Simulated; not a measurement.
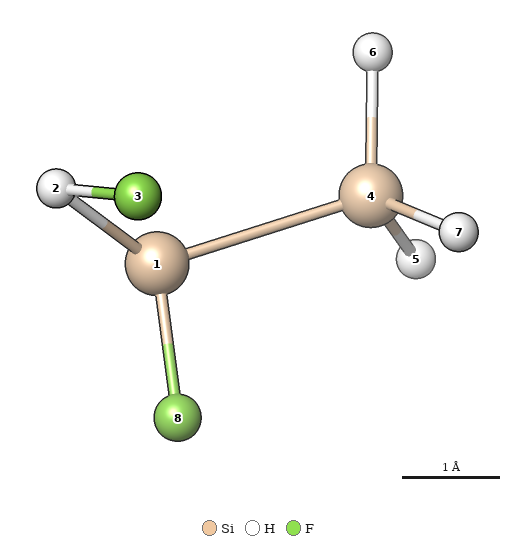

Figure 1. The starting structure (ball-and-stick view, seen at a tilt; atoms are numbered from 1 in the order of the input). Bond lengths as drawn: F–H 1.15 Å, F–Si 1.63 Å, H–Si 1.50 to 1.67 Å and Si–Si 2.37 Å.

**Si2H4F2: molecular dynamics (part 1 of 4)**

Si2H4F2, computed with RKS PBE0/def2-SVP.

It belongs to a series of runs on one base structure; here: dynamics from the highest image of the converged band. Figures and captions count atoms from 1; the log counts them from 0 in places.

## Output
```
Engine: dft, x86_64-unknown-linux-gnu
Functional definition: PBE0
  parameter a = 0.25
  parameter kappa = 0.804
  parameter beta = 0.06672455060314922
  exchange = (1 - a)*pbe_x(kappa = kappa, mu = beta*pi^2/3) + a*exact_x
  correlation = pbe_c(beta = beta)
847 factors; integrals over basis functions are off by at most 3.9e-4 eV
mean field evaluation 1: about -21229.8114 eV, gradient 3.7e1 eV
mean field evaluation 2: about -21224.8517 eV, gradient 6.7e1 eV
mean field evaluation 4: about -21232.1456 eV, gradient 3.4e0 eV
mean field evaluation 8: about -21232.1716 eV, gradient 1.7e-2 eV
mean field -21232.17157097 eV, -780.2679135505 hartree, gradient 2.2e-5 eV, S^2 0.000000; 0 other end points of the search recorded, 0 dependent functions left out
the calculation of the forces begins
reference -21232.17159581 eV, -780.2679144633 hartree; 25, 25 occupied and 59, 59 virtual orbitals, 847 factors
md step     0: t =     0.00 fs  T =   100.0 K  F+E_penalty+E_count = -21232.17157097 eV  E_kin = 0.077556 eV  conserved = -21232.09401497 eV  (24 SCF iters)
these checks for a lower state are left out or cut short: starts, cluster_reference, orbital_swaps, neighbouring_geometries, increment
847 factors; integrals over basis functions are off by at most 3.9e-4 eV
mean field evaluation 16: about -21232.1704 eV, gradient 3.6e-1 eV
mean field -21232.17074813 eV, -780.2678833116 hartree, gradient 1.9e-5 eV, S^2 0.000000; 0 other end points of the search recorded, 0 dependent functions left out
the calculation of the forces begins
reference -21232.17077298 eV, -780.2678842248 hartree; 25, 25 occupied and 59, 59 virtual orbitals, 847 factors
md step     1: t =     0.50 fs  T =    98.9 K  F+E_penalty+E_count = -21232.17074813 eV  E_kin = 0.076737 eV  conserved = -21232.09401078 eV  (22 SCF iters)
[... from here on the SCF iterations and repeated set-up lines of each step are left out, up to the last step ...]
md step     2: t =     1.00 fs  T =    96.0 K  F+E_penalty+E_count = -21232.16848542 eV  E_kin = 0.074487 eV  conserved = -21232.09399841 eV  (24 SCF iters)
md step     3: t =     1.50 fs  T =    91.5 K  F+E_penalty+E_count = -21232.16498107 eV  E_kin = 0.071001 eV  conserved = -21232.09397997 eV  (24 SCF iters)
md step     4: t =     2.00 fs  T =    85.8 K  F+E_penalty+E_count = -21232.16053533 eV  E_kin = 0.066578 eV  conserved = -21232.09395700 eV  (24 SCF iters)
md step     5: t =     2.50 fs  T =    79.4 K  F+E_penalty+E_count = -21232.15551416 eV  E_kin = 0.061581 eV  conserved = -21232.09393286 eV  (24 SCF iters)
md step     6: t =     3.00 fs  T =    72.7 K  F+E_penalty+E_count = -21232.15030100 eV  E_kin = 0.056390 eV  conserved = -21232.09391058 eV  (24 SCF iters)
md step     7: t =     3.50 fs  T =    66.2 K  F+E_penalty+E_count = -21232.14525018 eV  E_kin = 0.051357 eV  conserved = -21232.09389271 eV  (24 SCF iters)
md step     8: t =     4.00 fs  T =    60.3 K  F+E_penalty+E_count = -21232.14064589 eV  E_kin = 0.046765 eV  conserved = -21232.09388112 eV  (23 SCF iters)
md step     9: t =     4.50 fs  T =    55.2 K  F+E_penalty+E_count = -21232.13667249 eV  E_kin = 0.042796 eV  conserved = -21232.09387674 eV  (23 SCF iters)
md step    10: t =     5.00 fs  T =    51.0 K  F+E_penalty+E_count = -21232.13340010 eV  E_kin = 0.039521 eV  conserved = -21232.09387939 eV  (23 SCF iters)
md step    11: t =     5.50 fs  T =    47.6 K  F+E_penalty+E_count = -21232.13078738 eV  E_kin = 0.036900 eV  conserved = -21232.09388786 eV  (23 SCF iters)
md step    12: t =     6.00 fs  T =    44.9 K  F+E_penalty+E_count = -21232.12870077 eV  E_kin = 0.034801 eV  conserved = -21232.09390008 eV  (23 SCF iters)
md step    13: t =     6.50 fs  T =    42.6 K  F+E_penalty+E_count = -21232.12694703 eV  E_kin = 0.033034 eV  conserved = -21232.09391299 eV  (24 SCF iters)
md step    14: t =     7.00 fs  T =    40.5 K  F+E_penalty+E_count = -21232.12531656 eV  E_kin = 0.031392 eV  conserved = -21232.09392469 eV  (24 SCF iters)
md step    15: t =     7.50 fs  T =    38.3 K  F+E_penalty+E_count = -21232.12362477 eV  E_kin = 0.029693 eV  conserved = -21232.09393225 eV  (24 SCF iters)
md step    16: t =     8.00 fs  T =    35.9 K  F+E_penalty+E_count = -21232.12175349 eV  E_kin = 0.027819 eV  conserved = -21232.09393432 eV  (24 SCF iters)
md step    17: t =     8.50 fs  T =    33.2 K  F+E_penalty+E_count = -21232.11967690 eV  E_kin = 0.025748 eV  conserved = -21232.09392928 eV  (24 SCF iters)
md step    18: t =     9.00 fs  T =    30.4 K  F+E_penalty+E_count = -21232.11747583 eV  E_kin = 0.023558 eV  conserved = -21232.09391802 eV  (24 SCF iters)
md step    19: t =     9.50 fs  T =    27.6 K  F+E_penalty+E_count = -21232.11532860 eV  E_kin = 0.021426 eV  conserved = -21232.09390218 eV  (24 SCF iters)
md step    20: t =    10.00 fs  T =    25.3 K  F+E_penalty+E_count = -21232.11348548 eV  E_kin = 0.019601 eV  conserved = -21232.09388437 eV  (26 SCF iters)
md step    21: t =    10.50 fs  T =    23.7 K  F+E_penalty+E_count = -21232.11222793 eV  E_kin = 0.018360 eV  conserved = -21232.09386759 eV  (24 SCF iters)
md step    22: t =    11.00 fs  T =    23.2 K  F+E_penalty+E_count = -21232.11182040 eV  E_kin = 0.017966 eV  conserved = -21232.09385488 eV  (23 SCF iters)
md step    23: t =    11.50 fs  T =    24.0 K  F+E_penalty+E_count = -21232.11246307 eV  E_kin = 0.018614 eV  conserved = -21232.09384859 eV  (23 SCF iters)
md step    24: t =    12.00 fs  T =    26.3 K  F+E_penalty+E_count = -21232.11425481 eV  E_kin = 0.020405 eV  conserved = -21232.09385000 eV  (23 SCF iters)
md step    25: t =    12.50 fs  T =    30.1 K  F+E_penalty+E_count = -21232.11717316 eV  E_kin = 0.023314 eV  conserved = -21232.09385908 eV  (23 SCF iters)
md step    26: t =    13.00 fs  T =    35.1 K  F+E_penalty+E_count = -21232.12107443 eV  E_kin = 0.027200 eV  conserved = -21232.09387464 eV  (20 SCF iters)
md step    27: t =    13.50 fs  T =    41.0 K  F+E_penalty+E_count = -21232.12571317 eV  E_kin = 0.031819 eV  conserved = -21232.09389446 eV  (23 SCF iters)
md step    28: t =    14.00 fs  T =    47.5 K  F+E_penalty+E_count = -21232.13077613 eV  E_kin = 0.036860 eV  conserved = -21232.09391589 eV  (23 SCF iters)
md step    29: t =    14.50 fs  T =    54.1 K  F+E_penalty+E_count = -21232.13592364 eV  E_kin = 0.041987 eV  conserved = -21232.09393635 eV  (23 SCF iters)
md step    30: t =    15.00 fs  T =    60.4 K  F+E_penalty+E_count = -21232.14083094 eV  E_kin = 0.046877 eV  conserved = -21232.09395366 eV  (23 SCF iters)
md step    31: t =    15.50 fs  T =    66.1 K  F+E_penalty+E_count = -21232.14522323 eV  E_kin = 0.051257 eV  conserved = -21232.09396628 eV  (23 SCF iters)
md step    32: t =    16.00 fs  T =    70.8 K  F+E_penalty+E_count = -21232.14890049 eV  E_kin = 0.054927 eV  conserved = -21232.09397337 eV  (23 SCF iters)
md step    33: t =    16.50 fs  T =    74.5 K  F+E_penalty+E_count = -21232.15175054 eV  E_kin = 0.057776 eV  conserved = -21232.09397491 eV  (24 SCF iters)
md step    34: t =    17.00 fs  T =    77.1 K  F+E_penalty+E_count = -21232.15375105 eV  E_kin = 0.059779 eV  conserved = -21232.09397177 eV  (24 SCF iters)
md step    35: t =    17.50 fs  T =    78.6 K  F+E_penalty+E_count = -21232.15496017 eV  E_kin = 0.060996 eV  conserved = -21232.09396401 eV  (24 SCF iters)
md step    36: t =    18.00 fs  T =    79.4 K  F+E_penalty+E_count = -21232.15550441 eV  E_kin = 0.061551 eV  conserved = -21232.09395324 eV  (24 SCF iters)
md step    37: t =    18.50 fs  T =    79.4 K  F+E_penalty+E_count = -21232.15555773 eV  E_kin = 0.061617 eV  conserved = -21232.09394075 eV  (23 SCF iters)
md step    38: t =    19.00 fs  T =    79.2 K  F+E_penalty+E_count = -21232.15532097 eV  E_kin = 0.061393 eV  conserved = -21232.09392782 eV  (23 SCF iters)
md step    39: t =    19.50 fs  T =    78.8 K  F+E_penalty+E_count = -21232.15500140 eV  E_kin = 0.061086 eV  conserved = -21232.09391548 eV  (23 SCF iters)
md step    40: t =    20.00 fs  T =    78.5 K  F+E_penalty+E_count = -21232.15479581 eV  E_kin = 0.060891 eV  conserved = -21232.09390467 eV  (23 SCF iters)
md step    41: t =    20.50 fs  T =    78.6 K  F+E_penalty+E_count = -21232.15487831 eV  E_kin = 0.060983 eV  conserved = -21232.09389529 eV  (24 SCF iters)
md step    42: t =    21.00 fs  T =    79.3 K  F+E_penalty+E_count = -21232.15539820 eV  E_kin = 0.061511 eV  conserved = -21232.09388713 eV  (24 SCF iters)
md step    43: t =    21.50 fs  T =    80.7 K  F+E_penalty+E_count = -21232.15648633 eV  E_kin = 0.062607 eV  conserved = -21232.09387888 eV  (26 SCF iters)
md step    44: t =    22.00 fs  T =    83.0 K  F+E_penalty+E_count = -21232.15827368 eV  E_kin = 0.064405 eV  conserved = -21232.09386831 eV  (24 SCF iters)
md step    45: t =    22.50 fs  T =    86.5 K  F+E_penalty+E_count = -21232.16092239 eV  E_kin = 0.067068 eV  conserved = -21232.09385391 eV  (29 SCF iters)
md step    46: t =    23.00 fs  T =    91.3 K  F+E_penalty+E_count = -21232.16466114 eV  E_kin = 0.070828 eV  conserved = -21232.09383265 eV  (29 SCF iters)
md step    47: t =    23.50 fs  T =    98.0 K  F+E_penalty+E_count = -21232.16982912 eV  E_kin = 0.076027 eV  conserved = -21232.09380182 eV  (30 SCF iters)
md step    48: t =    24.00 fs  T =   107.2 K  F+E_penalty+E_count = -21232.17691744 eV  E_kin = 0.083158 eV  conserved = -21232.09375927 eV  (30 SCF iters)
md step    49: t =    24.50 fs  T =   119.8 K  F+E_penalty+E_count = -21232.18660451 eV  E_kin = 0.092901 eV  conserved = -21232.09370358 eV  (30 SCF iters)
md step    50: t =    25.00 fs  T =   136.9 K  F+E_penalty+E_count = -21232.19978047 eV  E_kin = 0.106146 eV  conserved = -21232.09363431 eV  (30 SCF iters)
md step    51: t =    25.50 fs  T =   159.9 K  F+E_penalty+E_count = -21232.21755762 eV  E_kin = 0.124005 eV  conserved = -21232.09355214 eV  (29 SCF iters)
md step    52: t =    26.00 fs  T =   190.6 K  F+E_penalty+E_count = -21232.24126571 eV  E_kin = 0.147807 eV  conserved = -21232.09345881 eV  (29 SCF iters)
md step    53: t =    26.50 fs  T =   230.9 K  F+E_penalty+E_count = -21232.27243214 eV  E_kin = 0.179075 eV  conserved = -21232.09335721 eV  (29 SCF iters)
md step    54: t =    27.00 fs  T =   283.0 K  F+E_penalty+E_count = -21232.31274721 eV  E_kin = 0.219496 eV  conserved = -21232.09325147 eV  (29 SCF iters)
md step    55: t =    27.50 fs  T =   349.3 K  F+E_penalty+E_count = -21232.36401200 eV  E_kin = 0.270865 eV  conserved = -21232.09314733 eV  (29 SCF iters)
md step    56: t =    28.00 fs  T =   432.0 K  F+E_penalty+E_count = -21232.42806450 eV  E_kin = 0.335013 eV  conserved = -21232.09305177 eV  (29 SCF iters)
md step    57: t =    28.50 fs  T =   533.4 K  F+E_penalty+E_count = -21232.50668236 eV  E_kin = 0.413709 eV  conserved = -21232.09297376 eV  (29 SCF iters)
md step    58: t =    29.00 fs  T =   655.7 K  F+E_penalty+E_count = -21232.60145852 eV  E_kin = 0.508535 eV  conserved = -21232.09292378 eV  (29 SCF iters)
md step    59: t =    29.50 fs  T =   800.4 K  F+E_penalty+E_count = -21232.71365048 eV  E_kin = 0.620738 eV  conserved = -21232.09291277 eV  (29 SCF iters)
md step    60: t =    30.00 fs  T =   968.4 K  F+E_penalty+E_count = -21232.84401319 eV  E_kin = 0.751061 eV  conserved = -21232.09295199 eV  (29 SCF iters)
md step    61: t =    30.50 fs  T =  1159.9 K  F+E_penalty+E_count = -21232.99262847 eV  E_kin = 0.899578 eV  conserved = -21232.09305084 eV  (26 SCF iters)
md step    62: t =    31.00 fs  T =  1373.9 K  F+E_penalty+E_count = -21233.15875035 eV  E_kin = 1.065532 eV  conserved = -21232.09321800 eV  (29 SCF iters)
md step    63: t =    31.50 fs  T =  1608.1 K  F+E_penalty+E_count = -21233.34066923 eV  E_kin = 1.247210 eV  conserved = -21232.09345948 eV  (29 SCF iters)
md step    64: t =    32.00 fs  T =  1859.1 K  F+E_penalty+E_count = -21233.53561344 eV  E_kin = 1.441834 eV  conserved = -21232.09377919 eV  (29 SCF iters)
md step    65: t =    32.50 fs  T =  2121.7 K  F+E_penalty+E_count = -21233.73969749 eV  E_kin = 1.645520 eV  conserved = -21232.09417773 eV  (28 SCF iters)
md step    66: t =    33.00 fs  T =  2389.6 K  F+E_penalty+E_count = -21233.94793876 eV  E_kin = 1.853292 eV  conserved = -21232.09464709 eV  (28 SCF iters)
md step    67: t =    33.50 fs  T =  2655.1 K  F+E_penalty+E_count = -21234.15438744 eV  E_kin = 2.059217 eV  conserved = -21232.09517088 eV  (28 SCF iters)
md step    68: t =    34.00 fs  T =  2909.8 K  F+E_penalty+E_count = -21234.35240477 eV  E_kin = 2.256688 eV  conserved = -21232.09571634 eV  (28 SCF iters)
md step    69: t =    34.50 fs  T =  3144.7 K  F+E_penalty+E_count = -21234.53514643 eV  E_kin = 2.438909 eV  conserved = -21232.09623713 eV  (27 SCF iters)
md step    70: t =    35.00 fs  T =  3351.8 K  F+E_penalty+E_count = -21234.69620550 eV  E_kin = 2.599525 eV  conserved = -21232.09668070 eV  (28 SCF iters)
md step    71: t =    35.50 fs  T =  3524.3 K  F+E_penalty+E_count = -21234.83029703 eV  E_kin = 2.733293 eV  conserved = -21232.09700400 eV  (27 SCF iters)
md step    72: t =    36.00 fs  T =  3657.5 K  F+E_penalty+E_count = -21234.93380224 eV  E_kin = 2.836619 eV  conserved = -21232.09718365 eV  (27 SCF iters)
md step    73: t =    36.50 fs  T =  3749.3 K  F+E_penalty+E_count = -21235.00503571 eV  E_kin = 2.907813 eV  conserved = -21232.09722236 eV  (27 SCF iters)
md step    74: t =    37.00 fs  T =  3799.9 K  F+E_penalty+E_count = -21235.04418032 eV  E_kin = 2.947039 eV  conserved = -21232.09714135 eV  (24 SCF iters)
md step    75: t =    37.50 fs  T =  3811.4 K  F+E_penalty+E_count = -21235.05295920 eV  E_kin = 2.955984 eV  conserved = -21232.09697570 eV  (24 SCF iters)
md step    76: t =    38.00 fs  T =  3787.4 K  F+E_penalty+E_count = -21235.03415342 eV  E_kin = 2.937391 eV  conserved = -21232.09676192 eV  (24 SCF iters)
md step    77: t =    38.50 fs  T =  3732.2 K  F+E_penalty+E_count = -21234.99110721 eV  E_kin = 2.894576 eV  conserved = -21232.09653113 eV  (24 SCF iters)
md step    78: t =    39.00 fs  T =  3650.3 K  F+E_penalty+E_count = -21234.92731179 eV  E_kin = 2.831005 eV  conserved = -21232.09630660 eV  (28 SCF iters)
md step    79: t =    39.50 fs  T =  3545.8 K  F+E_penalty+E_count = -21234.84610620 eV  E_kin = 2.750005 eV  conserved = -21232.09610149 eV  (27 SCF iters)
md step    80: t =    40.00 fs  T =  3422.8 K  F+E_penalty+E_count = -21234.75050601 eV  E_kin = 2.654582 eV  conserved = -21232.09592402 eV  (27 SCF iters)
md step    81: t =    40.50 fs  T =  3284.5 K  F+E_penalty+E_count = -21234.64312785 eV  E_kin = 2.547354 eV  conserved = -21232.09577386 eV  (24 SCF iters)
md step    82: t =    41.00 fs  T =  3133.9 K  F+E_penalty+E_count = -21234.52621137 eV  E_kin = 2.430565 eV  conserved = -21232.09564683 eV  (24 SCF iters)
md step    83: t =    41.50 fs  T =  2973.6 K  F+E_penalty+E_count = -21234.40170431 eV  E_kin = 2.306171 eV  conserved = -21232.09553286 eV  (24 SCF iters)
md step    84: t =    42.00 fs  T =  2805.7 K  F+E_penalty+E_count = -21234.27140597 eV  E_kin = 2.175985 eV  conserved = -21232.09542111 eV  (27 SCF iters)
md step    85: t =    42.50 fs  T =  2632.7 K  F+E_penalty+E_count = -21234.13713440 eV  E_kin = 2.041834 eV  conserved = -21232.09530056 eV  (23 SCF iters)
md step    86: t =    43.00 fs  T =  2457.2 K  F+E_penalty+E_count = -21234.00089353 eV  E_kin = 1.905732 eV  conserved = -21232.09516157 eV  (28 SCF iters)
md step    87: t =    43.50 fs  T =  2282.2 K  F+E_penalty+E_count = -21233.86501586 eV  E_kin = 1.770018 eV  conserved = -21232.09499757 eV  (24 SCF iters)
md step    88: t =    44.00 fs  T =  2111.3 K  F+E_penalty+E_count = -21233.73225391 eV  E_kin = 1.637447 eV  conserved = -21232.09480672 eV  (28 SCF iters)
md step    89: t =    44.50 fs  T =  1948.5 K  F+E_penalty+E_count = -21233.60579345 eV  E_kin = 1.511199 eV  conserved = -21232.09459430 eV  (27 SCF iters)
md step    90: t =    45.00 fs  T =  1798.4 K  F+E_penalty+E_count = -21233.48915983 eV  E_kin = 1.394785 eV  conserved = -21232.09437452 eV  (24 SCF iters)
md step    91: t =    45.50 fs  T =  1665.7 K  F+E_penalty+E_count = -21233.38599201 eV  E_kin = 1.291821 eV  conserved = -21232.09417137 eV  (24 SCF iters)
md step    92: t =    46.00 fs  T =  1554.6 K  F+E_penalty+E_count = -21233.29967304 eV  E_kin = 1.205655 eV  conserved = -21232.09401813 eV  (24 SCF iters)
md step    93: t =    46.50 fs  T =  1468.5 K  F+E_penalty+E_count = -21233.23283050 eV  E_kin = 1.138876 eV  conserved = -21232.09395480 eV  (24 SCF iters)
md step    94: t =    47.00 fs  T =  1408.9 K  F+E_penalty+E_count = -21233.18674271 eV  E_kin = 1.092719 eV  conserved = -21232.09402385 eV  (24 SCF iters)
md step    95: t =    47.50 fs  T =  1375.1 K  F+E_penalty+E_count = -21233.16071053 eV  E_kin = 1.066441 eV  conserved = -21232.09426974 eV  (28 SCF iters)
md step    96: t =    48.00 fs  T =  1362.5 K  F+E_penalty+E_count = -21233.15145438 eV  E_kin = 1.056727 eV  conserved = -21232.09472738 eV  (24 SCF iters)
md step    97: t =    48.50 fs  T =  1363.2 K  F+E_penalty+E_count = -21233.15267185 eV  E_kin = 1.057260 eV  conserved = -21232.09541186 eV  (24 SCF iters)
md step    98: t =    49.00 fs  T =  1365.0 K  F+E_penalty+E_count = -21233.15496740 eV  E_kin = 1.058674 eV  conserved = -21232.09629299 eV  (28 SCF iters)
md step    99: t =    49.50 fs  T =  1353.0 K  F+E_penalty+E_count = -21233.14655297 eV  E_kin = 1.049304 eV  conserved = -21232.09724891 eV  (28 SCF iters)
md step   100: t =    50.00 fs  T =  1311.8 K  F+E_penalty+E_count = -21233.11537717 eV  E_kin = 1.017368 eV  conserved = -21232.09800907 eV  (26 SCF iters)
md step   101: t =    50.50 fs  T =  1231.7 K  F+E_penalty+E_count = -21233.05342003 eV  E_kin = 0.955280 eV  conserved = -21232.09814037 eV  (28 SCF iters)
md step   102: t =    51.00 fs  T =  1116.6 K  F+E_penalty+E_count = -21232.96316172 eV  E_kin = 0.865995 eV  conserved = -21232.09716646 eV  (28 SCF iters)
md step   103: t =    51.50 fs  T =   991.8 K  F+E_penalty+E_count = -21232.86415036 eV  E_kin = 0.769233 eV  conserved = -21232.09491776 eV  (27 SCF iters)
md step   104: t =    52.00 fs  T =   905.7 K  F+E_penalty+E_count = -21232.79440200 eV  E_kin = 0.702425 eV  conserved = -21232.09197734 eV  (25 SCF iters)
md step   105: t =    52.50 fs  T =   916.4 K  F+E_penalty+E_count = -21232.80047325 eV  E_kin = 0.710710 eV  conserved = -21232.08976344 eV  (26 SCF iters)
md step   106: t =    53.00 fs  T =  1065.5 K  F+E_penalty+E_count = -21232.91610474 eV  E_kin = 0.826381 eV  conserved = -21232.08972401 eV  (25 SCF iters)
md step   107: t =    53.50 fs  T =  1352.9 K  F+E_penalty+E_count = -21233.14139410 eV  E_kin = 1.049267 eV  conserved = -21232.09212751 eV  (25 SCF iters)
md step   108: t =    54.00 fs  T =  1732.3 K  F+E_penalty+E_count = -21233.43924291 eV  E_kin = 1.343475 eV  conserved = -21232.09576759 eV  (25 SCF iters)
md step   109: t =    54.50 fs  T =  2132.5 K  F+E_penalty+E_count = -21233.75286823 eV  E_kin = 1.653893 eV  conserved = -21232.09897563 eV  (25 SCF iters)
md step   110: t =    55.00 fs  T =  2488.0 K  F+E_penalty+E_count = -21234.03035413 eV  E_kin = 1.929593 eV  conserved = -21232.10076065 eV  (27 SCF iters)
md step   111: t =    55.50 fs  T =  2758.0 K  F+E_penalty+E_count = -21234.24003610 eV  E_kin = 2.138958 eV  conserved = -21232.10107825 eV  (28 SCF iters)
```

Cost: the PBE0/def2-SVP dynamics run behind this (8 atoms in its input) needed 3.9 min of wall time on 2 threads of AMD EPYC 7B13 (Zen 3), with a peak memory of 0.17 GiB. Command: `dft run input.yaml --threads 2 --pin off --max-ram 3072MiB --backend cpu --events-out ev --progress --plain --runs-dir out`. The host was shared, and the program was a development build.
